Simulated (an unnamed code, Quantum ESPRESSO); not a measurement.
# Mode couplings of Al (Fm-3m) in a second program, part 2 of 4

Each step names its level of theory.

So far. Step 2 (Relaxation): The largest force is now zero by symmetry and the largest stress component 0.0029 GPa. Step 3 (Ground state with pw.x): With these potentials, mesh and smearing the cell is at -0.066 GPa. The relaxed cell has a = 4.044 Å (conventional setting).

### Step 4. Second program, linear response: Fermi–Dirac smearing of 0.1 eV

Level of this step: DFT PBE, scalar-relativistic, plane waves, GBRV ultrasoft pseudopotentials (Quantum ESPRESSO).

ph.x gives each mode's frequency and linewidth; λ of a mode follows from Gaussian double-delta sums over the k mesh, here at four widths.

Input file ph.in:

```
phonons and couplings
&INPUTPH
  prefix          = 'x'
  outdir          = './tmp'
  tr2_ph          = 1.0d-15
  fildyn          = 'x.dyn'
  fildvscf        = 'dvscf'
  ldisp           = .true.
  nq1             = 3
  nq2             = 3
  nq3             = 3
  electron_phonon = 'simple'
  el_ph_ngauss    = 0
  el_ph_sigma     = 0.00734986
  el_ph_nsigma    = 4
  alpha_mix(1)    = 0.5
  amass(1)        = 26.9815
/
```

The run is started by

```bash
$ OMP_NUM_THREADS=1 mpirun -n 4 ph.x -nk 4 -in ph.in > ph.x.log
```

What it wrote:

```text
[banner, memory and clock lines left out]
Program PHONON v.7.5

     ./tmp/x.save/

     IMPORTANT: XC functional enforced from input :
     Exchange-correlation= PBE
                           (   1   4   3   4   0   0   0)
     Any further DFT definition will be discarded
     Please, verify this is what you really want

     G-vector sticks info

     Reading collected, re-writing distributed wavefunctions in ./tmp/

     Dynamical matrices for ( 3, 3, 3)  uniform grid of q-points
     (   4 q-points):
       N         xq(1)         xq(2)         xq(3)
       1   0.000000000   0.000000000   0.000000000
       2   0.235702260   0.235702260  -0.235702260
       3   0.471404521   0.000000000  -0.000000000
       4  -0.000000000  -0.471404521   0.471404521

     Number and degeneracy of irreps per q-point
       N         xq(1)         xq(2)         xq(3)   N irreps
       1   0.000000000   0.000000000   0.000000000       1
        3
       2   0.235702260   0.235702260  -0.235702260       2
        1   2
       3   0.471404521   0.000000000  -0.000000000       2
        1   2
       4  -0.000000000  -0.471404521   0.471404521       3
     No degeneracy

     Saving dvscf to file. Distribute only q points, not irreducible representations.

     Calculation of q =    0.0000000   0.0000000   0.0000000

     phonons and couplings

     bravais-lattice index     =            0
     lattice parameter (alat)  =       5.4041  a.u.
     unit-cell volume          =     111.5983 (a.u.)^3
     number of atoms/cell      =            1
     number of atomic types    =            1
     kinetic-energy cut-off    =      45.0000  Ry
     charge density cut-off    =     360.0000  Ry
     convergence threshold     =      1.0E-15
     beta                      =       0.5000
     number of iterations used =            4
     Exchange-correlation= PBE
                           (   1   4   3   4   0   0   0)

     celldm(1)=    5.40411  celldm(2)=    0.00000  celldm(3)=    0.00000
     celldm(4)=    0.00000  celldm(5)=    0.00000  celldm(6)=    0.00000

     crystal axes: (cart. coord. in units of alat)
               a(1) = (  0.0000  0.7071  0.7071 )
               a(2) = (  0.7071  0.0000  0.7071 )
               a(3) = (  0.7071  0.7071  0.0000 )

     reciprocal axes: (cart. coord. in units 2 pi/alat)
               b(1) = ( -0.7071  0.7071  0.7071 )
               b(2) = (  0.7071 -0.7071  0.7071 )
               b(3) = (  0.7071  0.7071 -0.7071 )

     Atoms inside the unit cell:

     Cartesian axes

     site n.  atom      mass           positions (alat units)
        1  Al     26.9815   tau(    1) = (    0.00000    0.00000    0.00000  )

     Computing dynamical matrix for
                    q = (   0.0000000   0.0000000   0.0000000 )

     49 Sym.Ops. (with q -> -q+G )

     G cutoff =  266.3122  (  12939 G-vectors)     FFT grid: ( 36, 36, 36)
     G cutoff =  133.1561  (   4573 G-vectors)  smooth grid: ( 24, 24, 24)

     number of k points=    72  Fermi-Dirac smearing, width (Ry)=  0.0073

     PseudoPot. # 1 for Al read from file:
     ./pseudo/Al.upf
     Pseudo is Ultrasoft + core correction, Zval =  3.0
     Using radial grid of  893 points,  3 beta functions with:
                l(1) =   0
                l(2) =   1
                l(3) =   2
     Q(r) pseudized with  8 coefficients,  rinner =    0.900   0.900   0.900
                                                       0.900   0.900

     Mode symmetry, O_h (m-3m)  point group:

     Atomic displacements:
     There are    1 irreducible representations

     Representation     1      3 modes -  To be done

     Alpha used in Ewald sum =   2.8000

     Representation #   1 modes #   1   2   3

     Self-consistent Calculation

     Pert. #  1: Fermi energy shift (Ry) =    -4.2005E-26    -5.0154E-37
     Pert. #  2: Fermi energy shift (Ry) =    -2.2019E-25     3.1347E-38
     Pert. #  3: Fermi energy shift (Ry) =     2.5345E-26     2.5077E-37

      thresh= 1.000E-02 alpha_mix =  0.500 |ddv_scf|^2 =  5.320E-08

     Pert. #  1: Fermi energy shift (Ry) =    -1.7233E-25    -3.7959E-39
     Pert. #  2: Fermi energy shift (Ry) =     2.9727E-25     5.8162E-40
     Pert. #  3: Fermi energy shift (Ry) =    -3.0158E-26     6.1224E-41

      thresh= 2.306E-05 alpha_mix =  0.500 |ddv_scf|^2 =  1.179E-08

     Pert. #  1: Fermi energy shift (Ry) =    -1.7664E-25     1.2245E-40
     Pert. #  2: Fermi energy shift (Ry) =    -1.2386E-25    -2.9847E-40
     Pert. #  3: Fermi energy shift (Ry) =    -3.8774E-26     1.5306E-40

      thresh= 1.086E-05 alpha_mix =  0.500 |ddv_scf|^2 =  2.711E-11

     Pert. #  1: Fermi energy shift (Ry) =    -6.0315E-26     5.3571E-41
     Pert. #  2: Fermi energy shift (Ry) =    -1.2925E-25    -1.0905E-40
     Pert. #  3: Fermi energy shift (Ry) =    -1.9172E-25    -1.1479E-41

      thresh= 5.207E-07 alpha_mix =  0.500 |ddv_scf|^2 =  1.724E-13

     Pert. #  1: Fermi energy shift (Ry) =     1.2494E-25     1.5306E-40
     Pert. #  2: Fermi energy shift (Ry) =    -3.3389E-26    -1.0140E-40
     Pert. #  3: Fermi energy shift (Ry) =     3.0158E-26     3.8265E-42

      thresh= 4.152E-08 alpha_mix =  0.500 |ddv_scf|^2 =  2.277E-14

     Pert. #  1: Fermi energy shift (Ry) =     2.9727E-25     1.5689E-40
     Pert. #  2: Fermi energy shift (Ry) =    -8.2933E-26    -9.5662E-43
     Pert. #  3: Fermi energy shift (Ry) =     1.2925E-26    -5.9310E-41

      thresh= 1.509E-08 alpha_mix =  0.500 |ddv_scf|^2 =  1.377E-17

     End of self-consistent calculation

     Convergence has been achieved

     Number of q in the star =    1
     List of q in the star:
          1   0.000000000   0.000000000   0.000000000

     Diagonalizing the dynamical matrix

     q = (    0.000000000   0.000000000   0.000000000 )

 **************************************************************************
     freq (    1) =      -0.063716 [THz] =      -2.125342 [cm-1]
     freq (    2) =      -0.063716 [THz] =      -2.125342 [cm-1]
     freq (    3) =      -0.063716 [THz] =      -2.125342 [cm-1]
 **************************************************************************

     Mode symmetry, O_h (m-3m)  point group:

     freq (   1-   3) =         -2.1  [cm-1]   --> T_1u G_15  G_4- I

     Gaussian Broadening:   0.007 Ry, ngauss=   0
     DOS =  2.059237 states/spin/Ry/Unit Cell at Ef=  7.756512 eV
     double delta at Ef =134.351846
     lambda(    1)=  0.0000   gamma=    0.00 GHz
     lambda(    2)=  0.0000   gamma=    0.00 GHz
     lambda(    3)=  0.0000   gamma=    0.00 GHz

     Gaussian Broadening:   0.015 Ry, ngauss=   0
     DOS =  2.691059 states/spin/Ry/Unit Cell at Ef=  7.774848 eV
     double delta at Ef =133.937847
[...]
number of electrons       =         3.00
     number of Kohn-Sham states=            8
     kinetic-energy cutoff     =      45.0000  Ry
     charge density cutoff     =     360.0000  Ry
     Exchange-correlation= PBE
                           (   1   4   3   4   0   0   0)

     celldm(1)=   5.404110  celldm(2)=   0.000000  celldm(3)=   0.000000
     celldm(4)=   0.000000  celldm(5)=   0.000000  celldm(6)=   0.000000

     crystal axes: (cart. coord. in units of alat)
               a(1) = (   0.000000   0.707107   0.707107 )
               a(2) = (   0.707107   0.000000   0.707107 )
               a(3) = (   0.707107   0.707107   0.000000 )

     reciprocal axes: (cart. coord. in units 2 pi/alat)
               b(1) = ( -0.707107  0.707107  0.707107 )
               b(2) = (  0.707107 -0.707107  0.707107 )
               b(3) = (  0.707107  0.707107 -0.707107 )

     PseudoPot. # 1 for Al read from file:
     ./pseudo/Al.upf
     Pseudo is Ultrasoft + core correction, Zval =  3.0
     Using radial grid of  893 points,  3 beta functions with:
                l(1) =   0
                l(2) =   1
                l(3) =   2
     Q(r) pseudized with  8 coefficients,  rinner =    0.900   0.900   0.900
                                                       0.900   0.900

     atomic species   valence    mass     pseudopotential
     Al                3.00    26.98150     Al( 1.00)

     48 Sym. Ops., with inversion, found

   Cartesian axes

     site n.     atom                  positions (alat units)
         1        Al     tau(   1) = (   0.0000000   0.0000000   0.0000000  )

     number of k points=  1020  Fermi-Dirac smearing, width (Ry)=  0.0073

     Number of k-points >= 100: set verbosity='high' to print them.

     Dense  grid:    12939 G-vectors     FFT dimensions: (  36,  36,  36)

     Smooth grid:     4573 G-vectors     FFT dimensions: (  24,  24,  24)

     The potential is recalculated from file :
     ./tmp/_ph0/x.q_4/x.save/charge-density

     Starting wfcs are    4 atomic +    4 random wfcs

     Band Structure Calculation
     Davidson diagonalization with overlap

     ethr =  3.33E-10,  avg # of iterations = 15.0

     End of band structure calculation

     Number of k-points >= 100: set verbosity='high' to print the bands.

     the Fermi energy is     7.7841 ev

     Writing config to output data dir ./tmp/_ph0/x.q_4/x.save/ :
     XML data file

     phonons and couplings

     bravais-lattice index     =            0
     lattice parameter (alat)  =       5.4041  a.u.
     unit-cell volume          =     111.5983 (a.u.)^3
     number of atoms/cell      =            1
     number of atomic types    =            1
     kinetic-energy cut-off    =      45.0000  Ry
     charge density cut-off    =     360.0000  Ry
     convergence threshold     =      1.0E-15
     beta                      =       0.5000
     number of iterations used =            4
     Exchange-correlation= PBE
                           (   1   4   3   4   0   0   0)

     celldm(1)=    5.40411  celldm(2)=    0.00000  celldm(3)=    0.00000
     celldm(4)=    0.00000  celldm(5)=    0.00000  celldm(6)=    0.00000

     crystal axes: (cart. coord. in units of alat)
               a(1) = (  0.0000  0.7071  0.7071 )
               a(2) = (  0.7071  0.0000  0.7071 )
               a(3) = (  0.7071  0.7071  0.0000 )

     reciprocal axes: (cart. coord. in units 2 pi/alat)
               b(1) = ( -0.7071  0.7071  0.7071 )
               b(2) = (  0.7071 -0.7071  0.7071 )
               b(3) = (  0.7071  0.7071 -0.7071 )

     Atoms inside the unit cell:

     Cartesian axes

     site n.  atom      mass           positions (alat units)
        1  Al     26.9815   tau(    1) = (    0.00000    0.00000    0.00000  )

     Computing dynamical matrix for
                    q = (  -0.0000000  -0.4714045   0.4714045 )

      4 Sym.Ops. (no q -> -q+G )

     G cutoff =  266.3122  (  12939 G-vectors)     FFT grid: ( 36, 36, 36)
     G cutoff =  133.1561  (   4573 G-vectors)  smooth grid: ( 24, 24, 24)

     number of k points=  1020  Fermi-Dirac smearing, width (Ry)=  0.0073

     PseudoPot. # 1 for Al read from file:
     ./pseudo/Al.upf
     Pseudo is Ultrasoft + core correction, Zval =  3.0
     Using radial grid of  893 points,  3 beta functions with:
                l(1) =   0
                l(2) =   1
                l(3) =   2
     Q(r) pseudized with  8 coefficients,  rinner =    0.900   0.900   0.900
                                                       0.900   0.900

     Mode symmetry, C_2v (mm2)  point group:

     Atomic displacements:
     There are    3 irreducible representations

     Representation     1      1 modes -  To be done

     Representation     2      1 modes -  To be done

     Representation     3      1 modes -  To be done

     Alpha used in Ewald sum =   2.8000

     Representation #   1 mode #   1

     Self-consistent Calculation

[...]
End of self-consistent calculation

     Convergence has been achieved

     Representation #   2 mode #   2

     Self-consistent Calculation

[...]
thresh= 3.823E-09 alpha_mix =  0.500 |ddv_scf|^2 =  3.306E-18

     End of self-consistent calculation

     Convergence has been achieved

     Representation #   3 mode #   3

     Self-consistent Calculation

      thresh= 1.000E-02 alpha_mix =  0.500 |ddv_scf|^2 =  1.195E-06

      thresh= 1.093E-04 alpha_mix =  0.500 |ddv_scf|^2 =  1.070E-07

      thresh= 3.270E-05 alpha_mix =  0.500 |ddv_scf|^2 =  2.210E-08

      thresh= 1.487E-05 alpha_mix =  0.500 |ddv_scf|^2 =  2.548E-11

      thresh= 5.047E-07 alpha_mix =  0.500 |ddv_scf|^2 =  1.676E-13

      thresh= 4.094E-08 alpha_mix =  0.500 |ddv_scf|^2 =  5.676E-15

      thresh= 7.534E-09 alpha_mix =  0.500 |ddv_scf|^2 =  2.962E-18

     End of self-consistent calculation

     Convergence has been achieved

     Number of q in the star =   12
     List of q in the star:
[...]
5  -0.471404521   0.471404521   0.000000000
          6   0.471404521  -0.471404521   0.000000000
          7  -0.471404521  -0.471404521  -0.000000000
          8   0.000000000   0.471404521  -0.471404521
          9   0.471404521  -0.000000000  -0.471404521
         10   0.471404521   0.000000000   0.471404521
         11  -0.471404521   0.000000000  -0.471404521
         12  -0.471404521  -0.000000000   0.471404521

     Diagonalizing the dynamical matrix

     q = (   -0.000000000  -0.471404521   0.471404521 )

 **************************************************************************
     freq (    1) =       5.323516 [THz] =     177.573395 [cm-1]
     freq (    2) =       8.187730 [THz] =     273.113264 [cm-1]
     freq (    3) =       8.290868 [THz] =     276.553602 [cm-1]
 **************************************************************************

     Mode symmetry, C_2v (mm2)  point group:

     freq (   1-   1) =        177.6  [cm-1]   --> B_1  D_3  S_3
     freq (   2-   2) =        273.1  [cm-1]   --> B_2  D_4  S_4
     freq (   3-   3) =        276.6  [cm-1]   --> A_1  D_1  S_1

     Gaussian Broadening:   0.007 Ry, ngauss=   0
     DOS =  2.059236 states/spin/Ry/Unit Cell at Ef=  7.756512 eV
     double delta at Ef = 16.475076
[...]
Gaussian Broadening:   0.015 Ry, ngauss=   0
     DOS =  2.691059 states/spin/Ry/Unit Cell at Ef=  7.774849 eV
     double delta at Ef = 21.816598
[...]
lambda(    2)=  0.0814   gamma=   14.03 GHz
     lambda(    3)=  0.1333   gamma=   23.55 GHz

     Gaussian Broadening:   0.022 Ry, ngauss=   0
     DOS =  2.584036 states/spin/Ry/Unit Cell at Ef=  7.795631 eV
     double delta at Ef = 17.873991
     lambda(    1)=  0.0786   gamma=    5.50 GHz
     lambda(    2)=  0.1131   gamma=   18.71 GHz
     lambda(    3)=  0.1481   gamma=   25.13 GHz

     Gaussian Broadening:   0.029 Ry, ngauss=   0
     DOS =  2.471508 states/spin/Ry/Unit Cell at Ef=  7.815239 eV
     double delta at Ef = 14.946689
     lambda(    1)=  0.0658   gamma=    4.40 GHz
     lambda(    2)=  0.1180   gamma=   18.68 GHz
     lambda(    3)=  0.1377   gamma=   22.33 GHz
```

This step gave:

* highest frequency, solved or plainly interpolated: 276.6 cm⁻¹
* omega log against width: 28.17, 26.86, 26.68, 26.86 meV, at widths 0.1 to 0.4 eV

As ph.x prints them, no sum rule imposed; at the zone centre the sum is no linewidth. Double-delta sums:

```
q1      q2       q3  star  mode  omega (meV)  lambda_q, sigma 0.1 eV  lambda_q, sigma 0.2 eV  lambda_q, sigma 0.3 eV  lambda_q, sigma 0.4 eV  half width at sigma 0.2 (meV)
 0       0        0     1     1      -0.2635                       0                       0                       0                       0                              0
 0       0        0     1     2      -0.2635                       0                       0                       0                       0                              0
 0       0        0     1     3      -0.2635                       0                       0                       0                       0                              0
 0       0   0.3333     8     1        15.95                  0.0019                  0.0333                  0.0437                  0.0407                       0.005252
 0       0   0.3333     8     2        15.95                  0.0019                  0.0333                  0.0437                  0.0407                       0.005252
 0       0   0.3333     8     3        33.81                  0.0073                  0.0721                  0.1164                  0.1443                        0.05124
 0  0.3333   0.3333     6     1        19.39                  0.1181                  0.2472                  0.2761                  0.2487                        0.05773
 0  0.3333   0.3333     6     2        19.39                  0.1181                  0.2472                  0.2761                  0.2487                        0.05773
 0  0.3333   0.3333     6     3        32.37                  0.6045                  0.6731                  0.5253                  0.4203                         0.4382
 0  0.3333  -0.3333    12     1        22.02                  0.1112                   0.108                  0.0786                  0.0658                        0.03251
 0  0.3333  -0.3333    12     2        33.86                  0.0396                  0.0814                  0.1131                   0.118                        0.05802
 0  0.3333  -0.3333    12     3        34.29                   0.116                  0.1333                  0.1481                  0.1377                        0.09739
```

Mean over the q mesh without its centre; few wavevectors enter, so none of the widths can be taken as converged. Table of coupling constant λ, lambda by Gaussian width:

```
Gaussian width (eV)  coupling constant λ, lambda
              0.100                        0.321
              0.200                        0.461
              0.300                        0.468
              0.400                        0.430
```

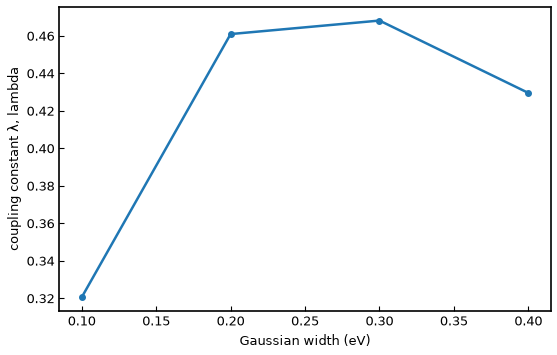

Coupling constant λ, lambda against Gaussian width.

λ runs from 0.321 at 0.1 eV to 0.430 at 0.4 eV.

[end of part 2 of 4]

[Logs are printed without paths, hosts, clocks, repeated set-up lines and the standing remarks that a program may print on its own settings, such as how far it seeks lower states.]

[Hosts, paths, dates, database ids (printed as entryN), source tags and the programs' standing remarks are cut or masked in the printed files.]
